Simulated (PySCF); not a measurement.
**Run report: C₂H₁₀Ge₂, spin–spin coupling calculation**

The run: spin–spin coupling calculation of C₂H₁₀Ge₂. Method and program: BLYP/3-21G indirect spin-spin coupling, non-relativistic, gas phase (PySCF 2.14.0).

The run did not end well. The geometry comes from this level: GFN2-xTB.

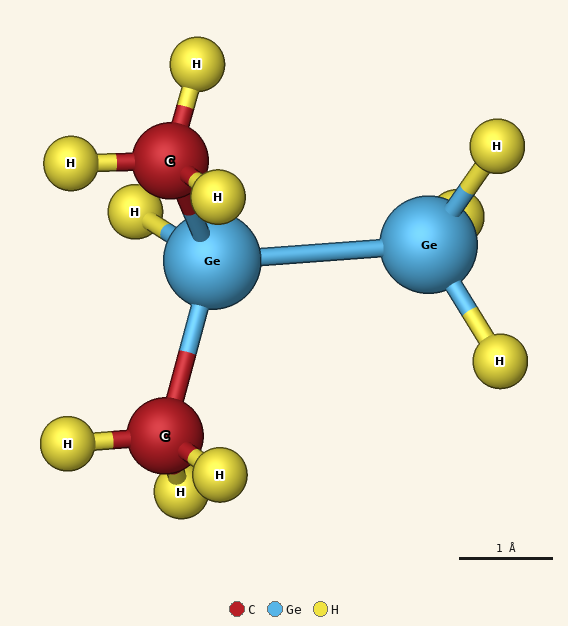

Fig. 1: The structure as given in the input (ball-and-stick view, seen at a tilt). Sticks mark near contacts. Bond lengths as drawn: C–Ge 1.98 Å, C–H 1.09 Å, Ge–Ge 2.40 Å and Ge–H 1.50 to 1.52 Å.

### Input
```
{"job": {"kind": "j", "xc": "BLYP", "basis": "3-21G", "scf": {"max_cycle": 2}}, "charge": 0, "multiplicity": 1}
C     -1.384918    -1.376017     0.005371
Ge    -0.196662     0.110522    -0.533925
C     -0.757261     1.776635     0.374530
Ge     2.095207    -0.425438    -0.064314
H     -1.141123    -2.288261    -0.532866
H     -2.426289    -1.134592    -0.189135
H     -1.275675    -1.572830     1.069447
H     -0.364207     0.321232    -2.031436
H     -1.772516     2.046231     0.097017
H     -0.103864     2.605533     0.115821
H     -0.724219     1.645434     1.453490
H      2.938781    -0.758609    -1.258612
H      2.255586    -1.614991     0.839346
H      2.856482     0.664677     0.633099
```

The first line tells a small driver script what to run in PySCF; the rest is the geometry in Å.

Launched with:
```bash
OMP_NUM_THREADS=1 python <driver script> task.json out
```

### Output
```
final grid: 102216 points
cycle   1  E = -4215.6086301287  dE = -3.626e+00  |g| = 5.488e-01  |ddm| = 3.079e+00
cycle   2  E = -4215.5000297386  dE =  1.086e-01  |g| = 8.142e-01  |ddm| = 1.531e+00
SCF not converged, last energy = -4215.5000297386
```

### What the run reported

| quantity | value |
| --- | --- |
| outcome | not converged |
| total energy | −4215.500030 hartree |
| HOMO | −4.64 eV |
| LUMO | 1.15 eV |
| dipole moment | 3.41 D |
| hardware | 1 CPU thread, shared host |
| wall time | 1.7 s |
| peak memory | 0.4 GiB |

### Diagnosis

Some settings of this run were drawn to be unusual or wrong. The run did not converge. At least one of its steps failed, so the values that rest on that step are not results. Spin–orbit coupling is left out, which matters for the heavy atoms.

Hardware: one thread of Arm Neoverse V2. The machine was shared with other jobs.
